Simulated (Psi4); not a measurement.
**H3NZn (SMILES [NH2][ZnH]) at HF/def2-SVPD**

What is the vertical singlet–triplet gap of H3NZn at HF/def2-SVPD? 

The calculation is run with Psi4 1.11.

**1. The molecule**

H3NZn: 5 atoms, total charge 0, spin state singlet. As SMILES, `[NH2][ZnH]`. The coordinates come from a PBE0-D4/def2-TZVP relaxation.

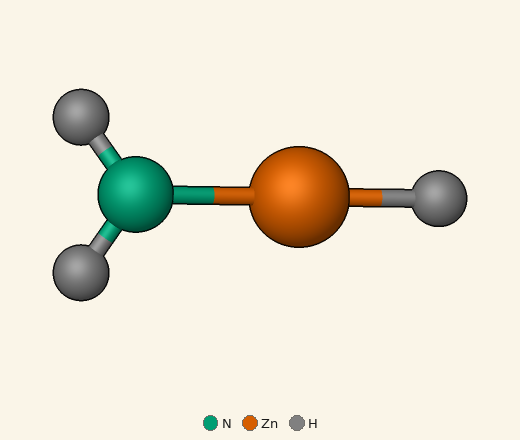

The structure, seen from a chosen angle (nitrogen teal, zinc orange, hydrogen grey).

**2. A single-point energy at HF/def2-SVPD**

h3nzn.inp reads:

```
memory 1600 MB

molecule {
  N
  Zn 1 R2
  H 1 R3 2 A3
  H 1 R4 3 A4 2 D4
  H 2 R5 4 A5 1 D5

  R2 = 1.81671
  R3 = 1.009024
  A3 = 119.93654
  R4 = 1.009061
  A4 = 108.63971
  D4 = 143.30907
  R5 = 1.522856
  A5 = 160.36034
  D5 = -169.40394
  symmetry c1
}

set puream true
set e_convergence 1e-09
set d_convergence 1e-08
set scf_type pk

e, wfn = energy('hf/def2-SVPD', return_wfn=True)
oeprop(wfn, 'QUADRUPOLE', 'DIPOLE', 'WIBERG_LOWDIN_INDICES')
```

The run is started by

```console
psi4 h3nzn.inp h3nzn.out -n 1
```

h3nzn.out (excerpt; [...] marks lines left out):

```text
[...]
  Running in c1 symmetry.
[...]
  Nuclear repulsion =   93.442166946294535
[...]
  Multiplicity = 1
[...]
  Nalpha       = 20
  Nbeta        = 20
[...]
    Number of basis functions: 78
[...]
   @RHF iter   1: -1832.14044400342414   -2.76299e+00   2.73094e-02 ADIIS/DIIS
[...]
   @RHF iter  13: -1833.70774697264028   -7.27596e-12   4.66251e-09 DIIS
[...]
    Orbital Energies [Eh]
    ---------------------
    Doubly Occupied:
       1A   -353.307030     2A    -44.377919     3A    -38.955659
       4A    -38.955197     5A    -38.951337     6A    -15.512643
       7A     -5.657322     8A     -3.864871     9A     -3.863578
      10A     -3.861488    11A     -1.068853    12A     -0.809435
      13A     -0.809282    14A     -0.805977    15A     -0.805484
      16A     -0.801800    17A     -0.606440    18A     -0.505711
      19A     -0.427909    20A     -0.370725
[...]
  @RHF Final Energy: -1833.70774697264028
   => Energetics <=
    Nuclear Repulsion Energy =             93.4421669462945346
    One-Electron Energy =               -2745.6625073657296525
    Two-Electron Energy =                 818.5125934467951083
    Total Energy =                      -1833.7077469726400523
[...]
 Multipole Moments:
 ------------------------------------------------------------------------------------
     Multipole            Electronic (a.u.)      Nuclear  (a.u.)        Total (a.u.)
 ------------------------------------------------------------------------------------
 L = 1.  Multiply by 2.5417464519 to convert [e a0] to [Debye]
 Dipole X            :          0.1312001           -0.4526472           -0.3214472
 Dipole Y            :         -0.0488513            0.1682744            0.1194231
 Dipole Z            :          3.1340506           -3.2392927           -0.1052421
 Magnitude           :                                                    0.3587005
 L = 2.  Multiply by 1.3450342976 to convert [e a0^2] to [Debye ang]
 Quadrupole XX       :        -17.1823396            1.1819540          -16.0003856
 Quadrupole XY       :         -0.4973042            1.3446444            0.8473402
[...]
```

It took 3.9 s on 1 thread of Intel Xeon Platinum 8259CL at 2.50GHz (Skylake/Cascade Lake), shared host; peak memory 0.28 GiB.

**3. The triplet: energy and gradient at UHF/def2-SVPD**

h3nzn.xyz reads:

```xyz
5
H3NZn
N     -0.144000    -0.833800    -0.065600
Zn     0.344900     0.915600    -0.097400
H     -1.046100    -1.111100    -0.422600
H      0.073200    -1.402700     0.739000
H      0.822000     2.358500    -0.194900
```

run.py reads:

```python
import psi4

psi4.set_memory('1600 MB')
psi4.set_num_threads(1)
psi4.set_output_file('output.dat', False)

with open('h3nzn.xyz') as f:
    atoms = ''.join(f.readlines()[2:])
molecule = psi4.geometry('0 3\n' + atoms + 'symmetry c1')

psi4.set_options({
    'basis': 'def2-SVPD',
    'reference': 'uhf',
    'puream': True,
    'e_convergence': 1e-09,
    'd_convergence': 1e-08,
    'scf_type': 'pk',
    'maxiter': 200,
})

energy_value, wavefunction = psi4.gradient("scf", return_wfn=True)
psi4.oeprop(wavefunction, "MULLIKEN_CHARGES", "QUADRUPOLE", "LOWDIN_CHARGES", title="SCF")
print('gradient / Eh bohr^-1')
print(energy_value.np.round(6))
print(f'energy = {wavefunction.energy():.10f} Eh')
for k, v in sorted(psi4.core.scalar_variables().items()):
    print(f'{k:45s} {v:18.10f}')
```

The run is started by

```console
python run.py
```

output.dat (excerpt; [...] marks lines left out):

```text
[...]
  Running in c1 symmetry.
[...]
  Nuclear repulsion =   93.442171476906012
[...]
  Multiplicity = 3
[...]
  Nalpha       = 21
  Nbeta        = 19
[...]
    Number of basis functions: 78
[...]
   @UHF iter   1: -1831.78302540279310   -2.40557e+00   2.80267e-02 DIIS/ADIIS
[...]
   @UHF iter  22: -1833.54715644118301   -2.95586e-12   9.15772e-09 DIIS
[...]
   @S^2 Observed:                2.034640564E+00
[...]
  @UHF Final Energy: -1833.54715644118301
   => Energetics <=
    Nuclear Repulsion Energy =             93.4421714769060117
    One-Electron Energy =               -2743.6834154567222868
    Two-Electron Energy =                 816.6940875386333119
    Total Energy =                      -1833.5471564411830059
  UHF NO Occupations:
  HONO-2 :   19  A 1.9864240
  HONO-1 :   20  A 1.0000000
[...]
  -Total Gradient:
     Atom            X                  Y                   Z
    ------   -----------------  -----------------  -----------------
       1        0.037819796119     0.058127540198    -0.021898311314
       2       -0.026189390732    -0.065150248996     0.008899142779
       3       -0.004471577060     0.006809105742     0.008048085090
       4       -0.006425311689     0.007310502395     0.006035643137
       5       -0.000733516649    -0.007096899382    -0.001084559690
[...]
 Multipole Moments:
 ------------------------------------------------------------------------------------
     Multipole            Electronic (a.u.)      Nuclear  (a.u.)        Total (a.u.)
 ------------------------------------------------------------------------------------
 L = 1.  Multiply by 2.5417464519 to convert [e a0] to [Debye]
 Dipole X            :          0.1889047           -1.1997346           -1.0108299
 Dipole Y            :          0.4019292           -3.0214175           -2.6194884
 Dipole Z            :         -0.0801611            0.3973563            0.3171952
 Magnitude           :                                                    2.8256166
 L = 2.  Multiply by 1.3450342976 to convert [e a0^2] to [Debye ang]
 Quadrupole XX       :        -32.6320908           12.1014344          -20.5306564
 Quadrupole XY       :        -27.8711634           30.0140060            2.1428426
[...]
```

Standard output:

```text
gradient / Eh bohr^-1
[[ 0.03782   0.058128 -0.021898]
 [-0.026189 -0.06515   0.008899]
 [-0.004472  0.006809  0.008048]
 [-0.006425  0.007311  0.006036]
 [-0.000734 -0.007097 -0.001085]]
energy = -1833.5471564412 Eh
CURRENT ENERGY                                  -1833.5471564412
CURRENT REFERENCE ENERGY                        -1833.5471564412
DD SOLVATION ENERGY                                 0.0000000000
HF KINETIC ENERGY                                1833.0476361354
HF POTENTIAL ENERGY                             -3666.5947925766
HF TOTAL ENERGY                                 -1833.5471564412
HF VIRIAL RATIO                                     2.0002725081
NUCLEAR REPULSION ENERGY                           93.4421714769
ONE-ELECTRON ENERGY                             -2743.6834154567
PCM POLARIZATION ENERGY                             0.0000000000
PE ENERGY                                           0.0000000000
SCF ITERATION ENERGY                            -1833.5471564412
SCF ITERATIONS                                     22.0000000000
SCF TOTAL ENERGY                                -1833.5471564412
TWO-ELECTRON ENERGY                               816.6940875386
```

Run time: 7.2 s. Hardware: 1 thread of Intel Xeon Platinum 8259CL at 2.50GHz (Skylake/Cascade Lake), shared host; peak memory 0.28 GiB.

**4. Outcome**

At HF/def2-SVPD:

```
                                        quantity           value
                           singlet: total energy  -1833.70775 Eh
                          singlet: dipole moment          0.91 D
                            singlet: HOMO energy       -10.09 eV
                            singlet: LUMO energy         1.70 eV
                          singlet: HOMO–LUMO gap        11.79 eV
                           triplet: total energy  -1833.54716 Eh
                          triplet: dipole moment          7.18 D
     triplet: HOMO energy (highest over α and β)        -3.54 eV
      triplet: LUMO energy (lowest over α and β)        -0.98 eV
                                   triplet: ⟨S²⟩           2.035
               triplet: largest force on an atom      3.740 eV/Å
vertical energy of the triplet above the singlet        4.370 eV
```

In words: At this shape the triplet lies 4.37 eV (422 kJ/mol) above the singlet.
